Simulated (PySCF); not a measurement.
# Run report: Gd, atomic calculation

System: Gd, configuration 1s2 2s2 2p6 3s2 3p6 3d10 4s2 4p6 4d10 4f8 5s2 5p6 6s2, multiplicity 7.
Method: unrestricted B2PLYP, cc-pVDZ-X2C, spin-free X2C-1e, Gaussian nucleus (PySCF).

## Input file
```python
from pyscf import gto, scf, dft, mp, cc
import basis_set_exchange as bse
mol = gto.M(atom="Gd 0 0 0", charge=0, spin=6, symmetry="D2h",
            basis=gto.basis.parse(bse.get_basis("cc-pVDZ-X2C", elements=["Gd"], fmt="nwchem")),
            nucmod="G")
mf = dft.UKS(mol, xc="0.53*HF + 0.47*B88, 0.73*LYP").sfx2c1e()
mf.irrep_nelec = {'Ag': (10, 10), 'B1g': (2, 2), 'B2g': (2, 2), 'B3g': (2, 2), 'Au': (1, 0), 'B1u': (6, 4), 'B2u': (6, 5), 'B3u': (6, 4)}
mf.kernel()
```

The script is an equivalent of what the driver set up; the driver started from orbitals of its own, so the log can be shorter than this script's would be, and it computed the properties (radii, ⟨L²⟩, response) afterwards. It held the occupations shell by shell, which the script's counts by irreducible representation don't always enforce. The second-order step of the double hybrid, with the core frozen, followed the SCF and isn't in the script.

Hardware: 1 CPU thread, shared host.

## The program's output (extracts)
```
damping factor = 0
level_shift factor = 0
DIIS = <class 'pyscf.scf.diis.CDIIS'>
diis_start_cycle = 1
diis_space = 10
diis_damp = 0
SCF conv_tol = 1e-09
SCF conv_tol_grad = None
number electrons alpha = 35  beta = 29
XC functionals = 0.53*HF + 0.47*B88, 0.73*LYP
    A. D. Becke.,  Phys. Rev. A 38, 3098 (1988)
    C. Lee, W. Yang, and R. G. Parr.,  Phys. Rev. B 37, 785 (1988)
    B. Miehlich, A. Savin, H. Stoll, and H. Preuss.,  Chem. Phys. Lett. 157, 200 (1989)
cycle= 1 E= -11269.6645460506  delta_E= -0.00851  |g|= 0.119  |ddm|= 0.377
cycle= 2 E= -11269.6631176366  delta_E= 0.00143  |g|= 0.153  |ddm|= 0.203
cycle= 3 E= -11269.6664079889  delta_E= -0.00329  |g|= 0.0103  |ddm|= 0.0783
cycle= 4 E= -11269.6664254014  delta_E= -1.74e-05  |g|= 0.000728  |ddm|= 0.0199
cycle= 5 E= -11269.6664258939  delta_E= -4.93e-07  |g|= 0.000141  |ddm|= 0.00444
cycle= 6 E= -11269.6664260724  delta_E= -1.78e-07  |g|= 7.65e-05  |ddm|= 0.00124
cycle= 7 E= -11269.6664261567  delta_E= -8.43e-08  |g|= 3.01e-05  |ddm|= 0.00119
cycle= 8 E= -11269.6664261639  delta_E= -7.17e-09  |g|= 5.37e-06  |ddm|= 0.000377
cycle= 9 E= -11269.6664261641  delta_E= -2e-10  |g|= 5.47e-07  |ddm|= 6.93e-05
converged SCF energy = -11269.6664261641  <S^2> = 12.010183  2S+1 = 7.0029089
```

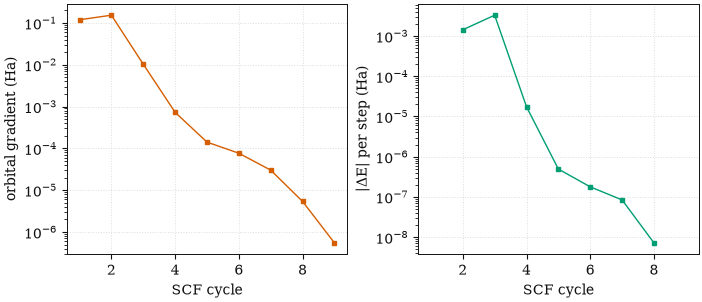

Figure 1. Convergence: orbital gradient and change of the energy from step to step (the smallest changes aren't drawn) against the SCF cycle. The residual falls almost steadily, with no more than small rises or pauses. It goes from 0.12 to 5.5×10⁻⁷ in 9 steps.

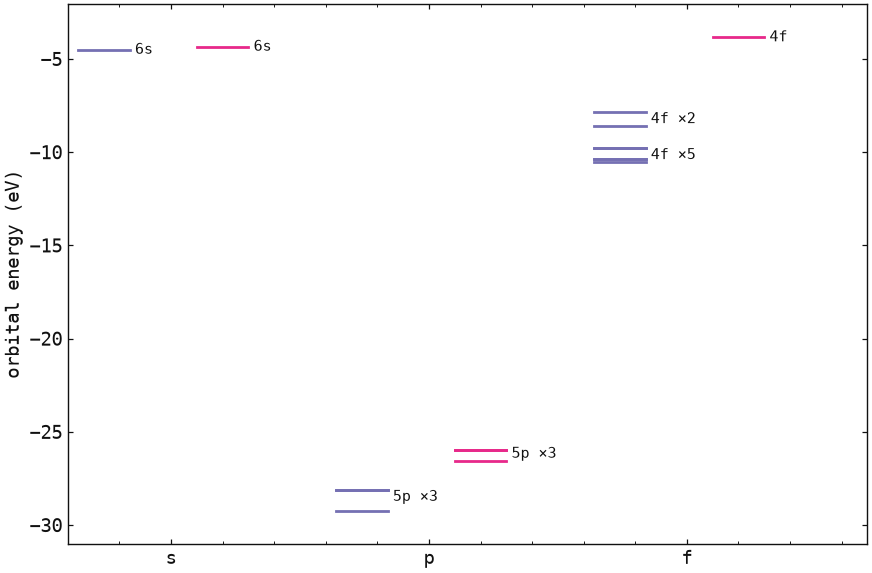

Figure 2. Orbital energies of the mean field, from the top down to −29.3 eV, by angular momentum, α spin at the left of each column and β at the right; ×n counts the orbitals under one label. The highest filled orbital is 4f β at −3.85 eV, the lowest empty one p α at −0.162 eV.

## Results in brief

- outcome: converged
- total energy: −11269.8487 hartree
- mean-field energy: −11269.6664 hartree
- second-order correlation (valence shells only, unscaled; the total energy holds 0.27 of it): −0.674973 hartree
- ⟨S²⟩: 12.010
- ⟨L²⟩: 12.02
- SCF iterations: 9
- CPU time: 9.1 s (integrals apart)

## Notes

This is not the ground configuration of the species.
